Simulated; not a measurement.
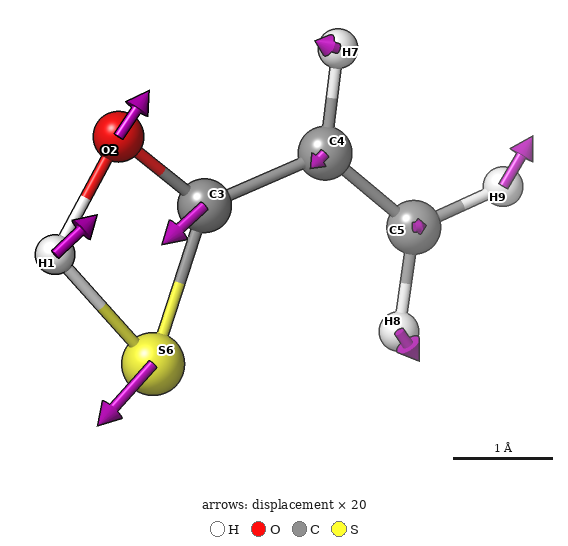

A constrained relaxation of C3H4OS. The starting structure is drawn; purple arrows show the displacements, magnified 20 times. The two geometries are superimposed by the best rigid fit.

A ball-and-stick model, seen at a tilt.

The reaction that was planned forms H1–S6 and breaks H1–O2 (atoms numbered from 1 in input order).

Method: RKS PBE0-D4/def2-SVP. Set-up: held fixed: the distance between atoms 1 (H) and 6 (S), the distance between atoms 1 (H) and 2 (O), counting from 1; force threshold 0.04 eV/Å; at most 150 steps.

Atoms of which element are displaced furthest, and by how much?

Answer. Sulfur: up to 0.044 Å, against 0.031 Å for carbon.

What happened in the run?

Answer. The atom that moves furthest after the best rigid fit is S6 (0.044 Å). By element the largest moves are S 0.044 Å, C 0.031 Å, H 0.031 Å, O 0.029 Å. Among the contacts that change: C3–C4 1.444 → 1.463 Å, C3–S6 1.696 → 1.709 Å, C4–H7 1.082 → 1.094 Å, C4–C5 1.329 → 1.337 Å. Bond angles that change, for instance: O2–C3–C4 123.8° → 120.9°, O2–C3–S6 108.8° → 111.4°, H1–S6–C3 62.7° → 60.2°. After 3 geometry steps the energy has fallen by 5.71 kJ/mol. Largest force component left free by the constraints: 1.2 eV/Å at the start, 0.013 eV/Å at the end.

The PBE0-D4/def2-SVP run behind this (9 atoms in its input) took 6 s on 4 threads of Arm Neoverse V1. Launch command: `dft run in.yaml --threads 4 --pin off --events-out ev --progress --plain --max-ram 9574MiB`. The host was shared, so the time is rough. The program was a development build.
